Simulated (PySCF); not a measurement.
```xyz
12
charge 0, multiplicity 1
B     2.5517    0.1922   -0.1199
P     0.9486    0.8967   -0.2645
B    -0.4792    0.6784    0.9807
O    -1.6503    0.3778    0.4032
C    -2.9344    0.1860    0.8649
H     3.0976   -0.1055   -1.0786
H     3.1651    0.4582    0.8667
H     0.2833    0.2168   -1.2377
H    -0.5282    0.6426    2.1391
H    -3.3269   -0.7450    0.4762
H    -3.6035    1.0089    0.5714
H    -2.9712    0.1813    1.9464
```

Geometry: a frame of a GFN2-xTB molecular-dynamics simulation, not a minimum.

Work out the structure from the coordinates.

Formula CH₇B₂OP. Its SMILES string is `BPBOC`. It has no ring. Among its groups: B–H bond. Coordination, clear cases only: 1 P trigonal pyramidal; 1 B trigonal planar; 1 O bent; 1 C tetrahedral.

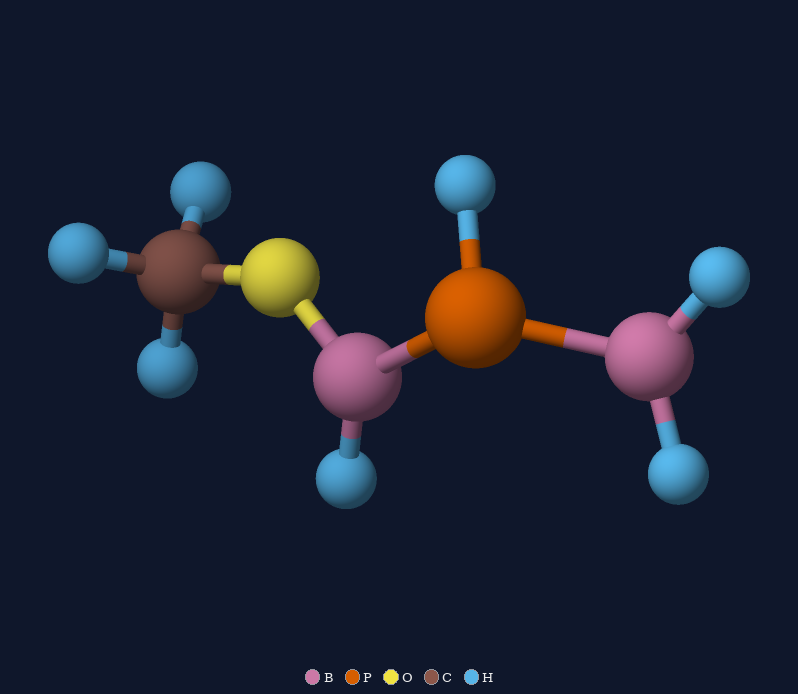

Timing: the TDDFT PBE0/def2-SVPD run behind this (12 atoms in its input) took 31 s on one thread (processor not recorded).
